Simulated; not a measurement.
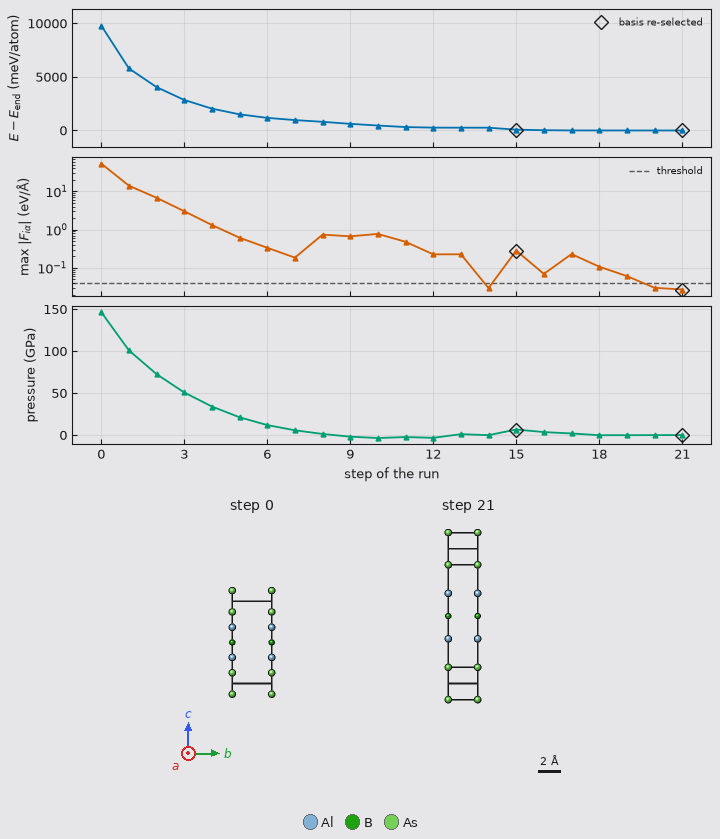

First and last geometry of a relaxation of crystalline Al2BAs2 (a generated structure, set up in P4/mmm) (coarse preliminary run), with the history of the run. Style: ball-and-stick. Shown: the cell of the calculation, along the a axis.

All numbers below come from an electronic-structure code, DFT PBE, scalar-relativistic, plane waves, PAW.

Input
```yaml
crystal:
  lattice:
    - [3.64008816, 0.0, 0.0]
    - [0.0, 3.64008816, 0.0]
    - [0.0, 0.0, 7.59703007]
  atoms:
    - { symbol: Al, position: [0.0, 0.0, 0.31652903] }
    - { symbol: Al, position: [0.0, 0.0, 0.68347097] }
    - { symbol: B, position: [0.0, 0.0, 0.5] }
    - { symbol: As, position: [0.0, 0.0, 0.13001819] }
    - { symbol: As, position: [0.0, 0.0, 0.86998181] }
basis:
  ecutwfc: 420
kpoints:
  mp_grid: { grid: [6, 6, 2] }
hamiltonian:
  xc: pbe
scf:
  occupations: { method: gaussian, width: 0.1 }
  lower_state_search: "off"
output:
  forces: true
  stress: true
  eigenvalues: true
relax:
  adjacent_minimum: "off"
  f_tol: 0.04
  max_steps: 70
  cell: { stress_tol: 0.4 }
```

Run as
```bash
dft run input.yaml --threads 1 --pin off --max-ram 2560MiB --backend cpu --events-out ev --progress --plain --runs-dir out
```

Did the run converge, and what did it change?

Answer. It converged. The largest moves relative to the cell, 0.18 Å, are those of Al1 and Al2. Al2 goes along −c. Largest moves by element: Al 0.18 Å, As 0.13 Å. B stays in place. The volume changes by −8.8 %, with a = b 3.640 → 2.715 Å (−25.4 %), c 7.597 → 12.452 Å (+63.9 %). Near-neighbour distances that change, for instance: B3–As4 2.811 → 4.733 Å, Al1–As4 1.417 → 2.634 Å, As4–As5 1.976 → 2.986 Å, As4–As4 3.640 → 2.715 Å. The space group stays P4/mmm (No. 123). The energy falls by 9805 meV per atom in 19 accepted moves (21 points after the start). The largest force component goes from 54 to 0.027 eV/Å. Pressure: 146.63 GPa at the start and 0.06 GPa at the end. At 2 points the geometry stayed and the basis and grid were re-selected for the new cell (energy shift of 181 meV per atom at most each time). Cost: 2.9 min on 1 thread of AMD EPYC 7571 (shared host), peak memory 0.44 GiB.

Limits of the set-up: the k-point mesh may be coarse for a cell with partly filled bands.
